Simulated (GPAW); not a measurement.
# Sc L₃ ELNES/XANES of Sc3InB (Pm-3m) from DFT

What does one-electron theory with a core hole give for the Sc L₃ edge of Sc3InB (Pm-3m)?

Calculated with GPAW 26.7.0; X-ray absorption from dipole matrix elements to empty bands, plane-wave PAW LDA.

## 1. The starting structure

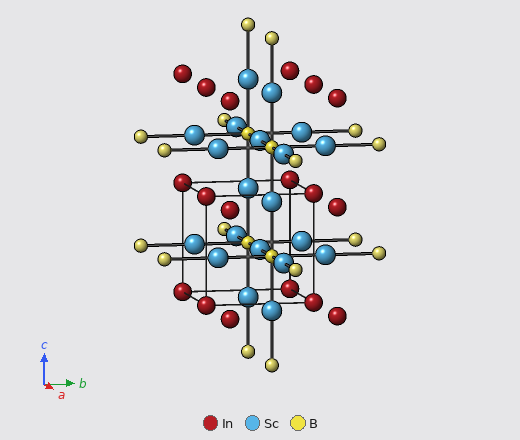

The cell as given, slightly off an axis (indium red, scandium blue, boron yellow). 2×1×2 cells are drawn. Some periodic images of atoms are drawn too.

Coordinates:

```xyz
5
Lattice="4.5600 0.0000 0.0000 0.0000 4.5600 0.0000 0.0000 0.0000 4.5600" Properties=species:S:1:pos:R:3 pbc="T T T"
In    0.0000    0.0000    0.0000
Sc    2.2800    2.2800    0.0000
Sc    2.2800    0.0000    2.2800
Sc    0.0000    2.2800    2.2800
B     2.2800    2.2800    2.2800
```

## 2. The field without a hole

The ground state comes first: it tells whether the system has a gap, which decides how the excited electron is treated.

Contents of scf.py:

```python
import numpy as np
from ase import Atoms
from ase.parallel import parprint, paropen
from gpaw import GPAW, PW, FermiDirac, Mixer, MixerDif, setup_paths
from gpaw.test import gen
setup_paths.insert(0, '.')
gen('Sc', name='nch2p', xcname='LDA', corehole=(2, 1, 0), write_xml=True)
from gpaw.mpi import world
world.barrier()

atoms = Atoms('InSc3B',
    cell=[[4.56, 0, 0],
     [0, 4.56, 0],
     [0, 0, 4.56]],
    scaled_positions=[[0, 0, 0],
     [0.5, 0.5, 0],
     [0.5, 0, 0.5],
     [0, 0.5, 0.5],
     [0.5, 0.5, 0.5]],
    pbc=True)
atoms.calc = calc = GPAW(legacy_gpaw=True, mode=PW(430, force_complex_dtype=True), xc='LDA', setups={1: 'nch2p'},
    kpts={'size': (6, 6, 6), 'gamma': True}, occupations=FermiDirac(0.05),
    charge=0, mixer=Mixer(0.1, 5, 50), maxiter=150,
    convergence={'density': 0.0001, 'eigenstates': 1e-6}, txt='scf.txt')
energy = atoms.get_potential_energy() + calc.get_reference_energy()
ef = calc.get_fermi_level()
out = dict(energy=energy, fermi=ef, forces=atoms.get_forces().tolist())
parprint(f'all-electron energy {energy:.4f} eV, Fermi level {ef:.4f} eV')
ev = np.array([[calc.get_eigenvalues(k, s) for k in range(len(calc.get_ibz_k_points()))] for s in range(calc.get_number_of_spins())])
out['homo'], out['lumo'], out['counts'] = ev[ev < ef].max(), ev[ev > ef].min(), sorted(set((ev < ef).sum((0, 2)).tolist()))
out['filled'] = (ev[:, 0] < ef).sum(1).tolist()
import json
with paropen('out.json', 'w') as f:
    json.dump(out, f)
```

Started as:

```sh
$ OMP_NUM_THREADS=1 mpirun -n 4 gpaw python scf.py
```

Numbers of over 12 decimals in the logs are rounded to 6 here.

The program printed:

```text
Input parameters:
  convergence: {density: 0.0001,
                eigenstates: 1e-06}
  kpts: {gamma: True,
         size: (6, 6, 6)}
  maxiter: 150
  mixer: {backend: pulay,
          beta: 0.1,
          method: separate,
          nmaxold: 5,
          weight: 50}
  mode: {ecut: 430.0,
         force_complex_dtype: True,
         name: pw}
  occupations: {fixmagmom: False,
                name: fermi-dirac,
                width: 0.05}
  setups: {1: nch2p}

Initialize ...

[... PAW data sets ...]

Reference energy: -222721.789343  # eV

Spin-paired calculation

[... convergence settings ...]
Symmetries present (total): 16
  [... symmetry matrices ...]

216 k-points: 6 x 6 x 6 Monkhorst-Pack grid + [1/12,1/12,1/12]
40 k-points in the irreducible part of the Brillouin zone
       k-points in crystal coordinates                weights
   0:     0.00000000    0.00000000    0.00000000          1/216
   1:     0.00000000    0.00000000    0.16666667          2/216
   2:     0.00000000    0.00000000    0.33333333          2/216
   3:     0.00000000    0.00000000    0.50000000          1/216
   4:     0.16666667    0.00000000    0.00000000          4/216
   5:     0.16666667    0.00000000    0.16666667          8/216
   6:     0.16666667    0.00000000    0.33333333          8/216
   7:     0.16666667    0.00000000    0.50000000          4/216
   8:     0.16666667    0.16666667    0.00000000          4/216
   9:     0.16666667    0.16666667    0.16666667          8/216
          ...
  39:     0.50000000    0.50000000    0.50000000          1/216

Wave functions: Plane wave expansion
  Cutoff energy: 430.000 eV
  Number of coefficients (min, max): 1902, 1936
  Pulay-stress correction: 0.000000 eV/Ang^3 (de/decut=0.000000)
  Using FFTW library
  Wavefunction extrapolation:
    Improved wavefunction reuse through dual PAW basis

Occupation numbers: Fermi-Dirac:
  width: 0.0500  # eV

Eigensolver
   Davidson(niter=2)

Densities:
  Coarse grid: 24*24*24 grid
  Fine grid: 48*48*48 grid
  Total Charge: 0.000000

Density mixing:
  Method: separate
  Backend: pulay
  Linear mixing parameter: 0.1
  old densities: 5
  Width of damping distribution: 1.1
  Damping of long wavelength oscillations: 50

[... Hamiltonian set-up ...]
Number of atoms: 5
Number of atomic orbitals: 52
Number of bands in calculation: 34
Number of valence electrons: 49
Bands to converge: occupied

... initialized

Initializing position-dependent things.

Density initialized from atomic densities
Creating initial wave functions:
  34 bands from LCAO basis set

Positions:
   0 In     0.000000    0.000000    0.000000    ( 0.0000,  0.0000,  0.0000)
   1 Sc     2.280000    2.280000    0.000000    ( 0.0000,  0.0000,  0.0000)
   2 Sc     2.280000    0.000000    2.280000    ( 0.0000,  0.0000,  0.0000)
   3 Sc     0.000000    2.280000    2.280000    ( 0.0000,  0.0000,  0.0000)
   4 B      2.280000    2.280000    2.280000    ( 0.0000,  0.0000,  0.0000)

Unit cell:
           periodic     x           y           z      points  spacing
  1. axis:    yes    4.560000    0.000000    0.000000    24     0.1900
  2. axis:    yes    0.000000    4.560000    0.000000    24     0.1900
  3. axis:    yes    0.000000    0.000000    4.560000    24     0.1900

  Lengths:   4.560000   4.560000   4.560000
  Angles:   90.000000  90.000000  90.000000

Effective grid spacing dv^(1/3) = 0.1900

iter:   1   -33.035194
iter:   2   -30.481025   -0.20  -1.12
iter:   3   -28.836191   +0.43  -1.21
iter:   4   -28.454283   -0.38  -1.52
iter:   5   -28.562130   -0.79  -1.61
iter:   6   -28.609687   -0.56  -1.59
iter:   7   -28.586940   -1.13  -1.72
iter:   8   -28.557138   -1.60  -2.01
iter:   9   -28.550631   -1.75  -2.36
iter:  10   -28.554418c  -2.18  -2.68
[... 45 further cycles ...]
iter:  56   -28.554664c  -5.59  -7.21c
iter:  57   -28.554664c  -5.64  -7.30c
iter:  58   -28.554664c  -5.69  -7.33c
iter:  59   -28.554664c  -5.74  -7.32c
iter:  60   -28.554664c  -5.79  -7.26c
iter:  61   -28.554664c  -5.84  -7.25c
iter:  62   -28.554664c  -5.89  -7.22c
iter:  63   -28.554664c  -5.94  -7.17c
iter:  64   -28.554664c  -5.99  -7.19c
iter:  65   -28.554664c  -6.04c -7.26c

Converged after 65 iterations.

Dipole moment: (-0.000000, -0.000000, -0.000000) |e|*Ang

Energy contributions relative to reference atoms: (reference = -222721.789343)

Kinetic:        +22.112554
Potential:      -17.848489
External:        +0.000000
XC:             -33.613538
Entropy (-ST):   -0.042913
Local:           +0.816265
SIC:             +0.000000
--------------------------
Free energy:    -28.576121
Extrapolated:   -28.554664

Showing only first 2 kpts
 Kpt  Band  Eigenvalues  Occupancy
  0    22      6.28895    0.73089
  0    23      6.28895    0.73089
  0    24      6.61779    0.00160
  0    25      6.61779    0.00160

  1    22      6.48616    0.02206
  1    23      6.48809    0.02123
  1    24      6.48809    0.02123
  1    25      6.68296    0.00044

Fermi level: 6.26136

No gap
No difference between direct/indirect transitions

Forces in eV/Ang:
  0 In   -0.00000   -0.00000    0.00000
  1 Sc   -0.00000    0.00000    0.00000
  2 Sc    0.00000    0.00000    0.00000
  3 Sc    0.00000    0.00000    0.00000
  4 B    -0.00000   -0.00000    0.00000
Scalar-relativistic atomic LDA calculation for Sc (Scandium, Z=21)
Core hole in 2p state (2p occupation: 6.0)
600 radial gridpoints.
|------------------------------------------------|
|------------------------------------------------|
[... the atom generator's iteration count ...]

Energy contributions:
-------------------------
Kinetic:     +767.457608
XC:           -37.092069
Potential:  -1492.606323
-------------------------
Total:       -762.240784

state      eigenvalue         ekin         rmax
-----------------------------------------------
1s^2.0 :  -161.115533   213.479235        0.048
2s^2.0 :   -17.378234    36.310250        0.284
2p^6.0 :   -14.259882    35.282801        0.232
3s^2.0 :    -2.010394     7.346128        0.926
3p^6.0 :    -1.233599     6.170333        0.967
3d^1.0 :    -0.125875     2.904225        1.096
4s^2.0 :    -0.157729     0.781674        3.069
4p^0.0 :    -0.055869     0.428549        4.035
-----------------------------------------------
(units: Bohr and Hartree)

Generating PAW setup
Kinetic energy of the core from tauc = 714.815722
Cutoffs:
rc(s)=2.320
rc(p)=2.420
rc(d)=2.260
rc(vbar)=2.260
rc(comp)=2.320
rc(nct)=2.420

Kinetic energy of the core states: 711.275779
Charge: 0.0
Core electrons: 10.0
Valence electrons: 11.0
Pseudo-core charge: 0.000003
Shape function alpha=1.858
Pseudo-electron charge 5.370589
state    eigenvalue         norm
--------------------------------
3s(2) :    -2.010394     0.485647
4s(2) :    -0.157729     0.974367
3p(6) :    -1.233599     0.308068
4p(0) :    -0.055869     0.980668
3d(1) :    -0.125875     0.602148
*d    :     0.874125
--------------------------------

Diagonalizing with gridspacing h=0.050

state   all-electron     PAW
-------------------------------
3s:      -2.010394    -2.010857
3p:      -1.233599    -1.234662
3d:      -0.125875    -0.126424
*f:                    0.063053
-------------------------------
all-electron energy -222750.3440 eV, Fermi level 6.2614 eV
```

Wall time 32 s (4 MPI ranks of Intel Xeon 6975P-C (Granite Rapids), shared host); peak memory 0.22 GiB.

The mesh shows no gap, so the system is treated as a metal and the core electron is put at the Fermi level (neutral cell).

## 3. Spectrum without a core hole, Sc atom 2

This cheap baseline ignores the attraction of the hole: it shows the absorber's empty states as they are in the ground state. The data set with a hole of occupation 0 only carries the core orbital.

The absorber has 2 B at 2.28 Å (linear, site symmetry 4/mmm).

Contents of xas.py:

```python
import numpy as np
from ase import Atoms
from ase.parallel import parprint, paropen
from gpaw import GPAW, PW, FermiDirac, Mixer, MixerDif, setup_paths
from gpaw.test import gen
setup_paths.insert(0, '.')
gen('Sc', name='nch2p', xcname='LDA', corehole=(2, 1, 0), write_xml=True)
from gpaw.mpi import world
world.barrier()

atoms = Atoms('InSc3B',
    cell=[[4.56, 0, 0],
     [0, 4.56, 0],
     [0, 0, 4.56]],
    scaled_positions=[[0, 0, 0],
     [0.5, 0.5, 0],
     [0.5, 0, 0.5],
     [0, 0.5, 0.5],
     [0.5, 0.5, 0.5]],
    pbc=True)
atoms.calc = calc = GPAW(legacy_gpaw=True, mode=PW(430, force_complex_dtype=True), xc='LDA', setups={1: 'nch2p'},
    kpts={'size': (8, 8, 8), 'gamma': True}, occupations=FermiDirac(0.1),
    charge=0, mixer=Mixer(0.1, 5, 50), maxiter=150,
    convergence={'density': 0.0001, 'eigenstates': 1e-6}, txt='scf.txt')
energy = atoms.get_potential_energy() + calc.get_reference_energy()
ef = calc.get_fermi_level()
out = dict(energy=energy, fermi=ef, forces=atoms.get_forces().tolist())
parprint(f'all-electron energy {energy:.4f} eV, Fermi level {ef:.4f} eV')
ev = np.array([[calc.get_eigenvalues(k, s) for k in range(len(calc.get_ibz_k_points()))] for s in range(calc.get_number_of_spins())])
out['homo'], out['lumo'], out['counts'] = ev[ev < ef].max(), ev[ev > ef].min(), sorted(set((ev < ef).sum((0, 2)).tolist()))
out['filled'] = (ev[:, 0] < ef).sum(1).tolist()

from ase.units import Ha
from gpaw.xas import dipole_matrix_elements
nb = int(calc.get_number_of_electrons() / 2) + 75
top, nb = nb, nb + 8 + nb // 12
nscf = calc.fixed_density(kpts={'size': (5, 5, 5), 'gamma': True}, nbands=nb,
    convergence={'bands': top, 'eigenstates': 5e-3}, maxiter=60, txt='nscf.txt')
cell = atoms.cell.array
ops = [cell.T @ U.T @ np.linalg.inv(cell.T) for U in nscf.wfs.kd.symmetry.op_scc]
E = np.arange(-25, 34, 0.1)
fwhm = np.interp(E, [4, 25], [0.9, 3.5])
Y, X, zero, highest = 0, 0, 1e9, 1e9
for spin in range(nscf.get_number_of_spins()):
    wfs = nscf.wfs
    mine = wfs.bd.get_slice()  # this rank's bands
    A = dipole_matrix_elements(wfs.setups[1])
    eps = np.zeros((wfs.kd.nibzkpts, nb))
    d = np.zeros((3, A.shape[1], wfs.kd.nibzkpts, nb), complex)
    for kpt in wfs.kpt_u:
        if kpt.s == spin and 1 in kpt.P_ani:
            eps[kpt.k, mine] = kpt.eps_n * Ha
            d[:, :, kpt.k, mine] = (kpt.weight * wfs.nspins / 2) ** 0.5 * np.inner(A, kpt.P_ani[1])
    world.sum(eps)
    world.sum(d)
    T = np.einsum('amkn,bmkn->abkn', d, d.conj()).real
    T = sum(np.einsum('ai,ijkn,bj->abkn', R, T, R) for R in ops) / len(ops)
    empty = eps > ef
    zero, highest = min(zero, eps[empty].min()), min(highest, eps[:, top - 1].min())
    lines = [(eps, T, empty)] if spin == 0 else lines + [(eps, T, empty)]
for eps, T, empty in lines:
    f = np.einsum('aakn->akn', T).reshape(3, -1)
    x = eps.ravel() - zero
    w = np.interp(x, E, fwhm) / 2.35482
    g = np.exp(-0.5 * ((E[:, None] - x) / w) ** 2) / (w * (2 * np.pi) ** 0.5)
    Y = Y + (f * empty.ravel()) @ g.T
    X = X + (f * ~empty.ravel()) @ g.T
out.update(E=E.round(2).tolist(), xas=Y.tolist(), xes=X.tolist(), zero=zero, valid=highest - zero, nk=len(eps), nb=nb)
for i in range(0, len(E), 10):
    parprint(f'{E[i]:7.2f}', *(f'{v:10.3e}' for v in Y[:, i]))
import json
with paropen('out.json', 'w') as f:
    json.dump(out, f)
```

Started as:

```sh
$ OMP_NUM_THREADS=1 mpirun -n 4 gpaw python xas.py
```

The program printed:

```text
Input parameters:
  convergence: {density: 0.0001,
                eigenstates: 1e-06}
  kpts: {gamma: True,
         size: (8, 8, 8)}
  maxiter: 150
  mixer: {backend: pulay,
          beta: 0.1,
          method: separate,
          nmaxold: 5,
          weight: 50}
  mode: {ecut: 430.0,
         force_complex_dtype: True,
         name: pw}
  occupations: {fixmagmom: False,
                name: fermi-dirac,
[...]
*d    :     0.874125
--------------------------------

Diagonalizing with gridspacing h=0.050

state   all-electron     PAW
-------------------------------
3s:      -2.010394    -2.010857
3p:      -1.233599    -1.234662
3d:      -0.125875    -0.126424
*f:                    0.063053
-------------------------------
all-electron energy -222750.3563 eV, Fermi level 6.3051 eV
[...]
32.00  3.069e-04  3.069e-04  3.253e-04
  33.00  3.323e-04  3.323e-04  3.517e-04
[key lines of the parts left out:]
Converged after 37 iterations.
Dipole moment: (-0.000000, -0.000000, -0.000000) |e|*Ang
Free energy:    -28.642621
Fermi level: 6.30510
```

Run time: 44 s. Hardware: 4 MPI ranks; peak memory 0.3 GiB.

The Sc L₃ spectrum, Sc atom 2, no core hole (energy from the lowest empty level; intensity scaled to a mean of 1 over the first 20 eV):

| E (eV) | intensity |
| --- | --- |
| -2.0 | 0.00 |
| -0.5 | 0.05 |
| 1.0 | 0.96 |
| 2.5 | 2.65 |
| 4.0 | 2.70 |
| 5.5 | 1.38 |
| 7.0 | 0.78 |
| 8.5 | 0.96 |
| 10.0 | 0.57 |
| 11.5 | 0.54 |
| 13.0 | 0.52 |
| 14.5 | 0.58 |
| 16.0 | 0.35 |
| 17.5 | 0.36 |
| 19.0 | 0.48 |
| 20.5 | 0.45 |
| 22.0 | 0.41 |
| 23.5 | 0.39 |
| 25.0 | 0.39 |
| 26.5 | 0.39 |
| 28.0 | 0.38 |
| 29.5 | 0.34 |
| 31.0 | 0.33 |

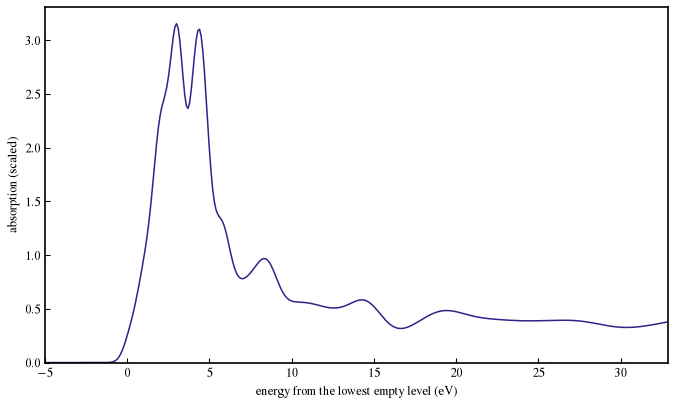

The Sc L₃ edge, Sc atom 2, no core hole: main maxima at 3.0, 4.4 and 8.3 eV.

Main maxima below 30 eV (height): 3.0 eV (3.16), 4.4 eV (3.10), 8.3 eV (0.97), 14.3 eV (0.58) and 19.4 eV (0.48). At an L edge the dipole rule selects empty d (and weakly s) states on the absorber, and the strong line at the onset measures the empty part of its d band. 2p–3d multiplets, which reshape such L edges, aren't in a one-electron spectrum.

The same matrix elements for filled bands give the Sc L₃ emission of Sc atom 2 (ground-state approximation; energy from the lowest empty level, largest value 1):

| E (eV) | emission |
| --- | --- |
| -24.0 | 0.00 |
| -22.5 | 0.00 |
| -21.0 | 0.00 |
| -19.5 | 0.00 |
| -18.0 | 0.00 |
| -16.5 | 0.00 |
| -15.0 | 0.00 |
| -13.5 | 0.00 |
| -12.0 | 0.00 |
| -10.5 | 0.00 |
| -9.0 | 0.00 |
| -7.5 | 0.01 |
| -6.0 | 0.04 |
| -4.5 | 0.02 |
| -3.0 | 0.11 |
| -1.5 | 0.32 |
| 0.0 | 0.53 |
| 1.5 | 0.00 |
| 3.0 | 0.00 |

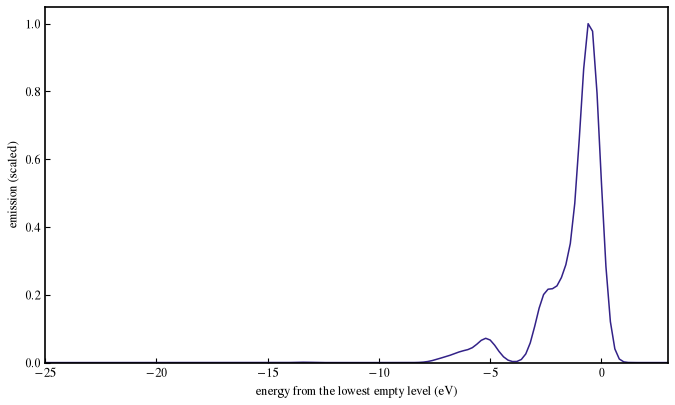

X-ray emission from the filled bands.

Emission maxima: -5.2 eV (0.07) and -0.6 eV (1.00).

## 4. Reference energy of the supercell

The photon energy needs a difference of total energies, so the cell and mesh of the coming hole run are first run without a hole.

scf.py, as its differences from that of step 2:

```diff
@@ -10,14 +10,29 @@
 
-atoms = Atoms('InSc3B',
-    cell=[[4.56, 0, 0],
-     [0, 4.56, 0],
-     [0, 0, 4.56]],
+atoms = Atoms('In4Sc12B4',
+    cell=[[4.56, 4.56, 4.56],
+     [-4.56, 4.56, -4.56],
+     [-4.56, -4.56, 4.56]],
     scaled_positions=[[0, 0, 0],
+     [0, 0.5, 0.5],
+     [0.5, 0, 0.5],
      [0.5, 0.5, 0],
-     [0.5, 0, 0.5],
-     [0, 0.5, 0.5],
-     [0.5, 0.5, 0.5]],
+     [0.25, 0, 0.75],
+     [0.25, 0.5, 0.25],
+     [0.75, 0, 0.25],
+     [0.75, 0.5, 0.75],
+     [0.25, 0.75, 0],
+     [0.25, 0.25, 0.5],
+     [0.75, 0.75, 0.5],
+     [0.75, 0.25, 0],
+     [0.5, 0.25, 0.25],
+     [0.5, 0.75, 0.75],
+     [0, 0.25, 0.75],
+     [0, 0.75, 0.25],
+     [0.5, 0, 0],
+     [0.5, 0.5, 0.5],
+     [0, 0, 0.5],
+     [0, 0.5, 0]],
     pbc=True)
-atoms.calc = calc = GPAW(legacy_gpaw=True, mode=PW(430, force_complex_dtype=True), xc='LDA', setups={1: 'nch2p'},
-    kpts={'size': (6, 6, 6), 'gamma': True}, occupations=FermiDirac(0.05),
+atoms.calc = calc = GPAW(legacy_gpaw=True, mode=PW(430, force_complex_dtype=True), xc='LDA', setups={4: 'nch2p'},
+    kpts={'size': (3, 3, 3), 'gamma': True}, occupations=FermiDirac(0.1),
     charge=0, mixer=Mixer(0.1, 5, 50), maxiter=150,
```

Started as:

```sh
$ OMP_NUM_THREADS=1 mpirun -n 4 gpaw python scf.py
```

The program printed:

```text
Input parameters:
  convergence: {density: 0.0001,
                eigenstates: 1e-06}
  kpts: {gamma: True,
         size: (3, 3, 3)}
  maxiter: 150
  mixer: {backend: pulay,
          beta: 0.1,
          method: separate,
          nmaxold: 5,
          weight: 50}
  mode: {ecut: 430.0,
         force_complex_dtype: True,
         name: pw}
  occupations: {fixmagmom: False,
                name: fermi-dirac,
[...]
4s(2) :    -0.157729     0.974367
3p(6) :    -1.233599     0.308068
4p(0) :    -0.055869     0.980668
3d(1) :    -0.125875     0.602148
*d    :     0.874125
--------------------------------

Diagonalizing with gridspacing h=0.050

state   all-electron     PAW
-------------------------------
3s:      -2.010394    -2.010857
3p:      -1.233599    -1.234662
3d:      -0.125875    -0.126424
*f:                    0.063053
-------------------------------
all-electron energy -891001.3369 eV, Fermi level 6.2921 eV
[key lines of the parts left out:]
Converged after 30 iterations.
Dipole moment: (0.000002, 0.000002, -0.000000) |e|*Ang
Free energy:   -114.518791
Fermi level: 6.29207
```

Wall time 71 s (4 MPI ranks); peak memory 0.46 GiB; 4.7 min of CPU time.

Reference energy: -891001.337 eV with the cores included.

(Part 1 of 3 ends here.)

[Banner, clock and machine lines of the logs are left out without a mark of their own.]

[Logs are printed without paths, hosts, clocks, repeated set-up lines and the standing remarks that a program may print on its own settings, such as how far it seeks lower states.]

[Hosts, paths, dates, database ids (printed as entryN), source tags and the programs' standing remarks are cut or masked in the printed files.]

[Lists of maxima count a maximum above −3 eV only where it reaches 4 % of the highest in the window and stands out from its surroundings by 2 % of it (1.5 % where it reaches 55 %); shoulders and weaker maxima are passed over, and of the rest the first, up to two pre-edge ones and the few strongest are named.]
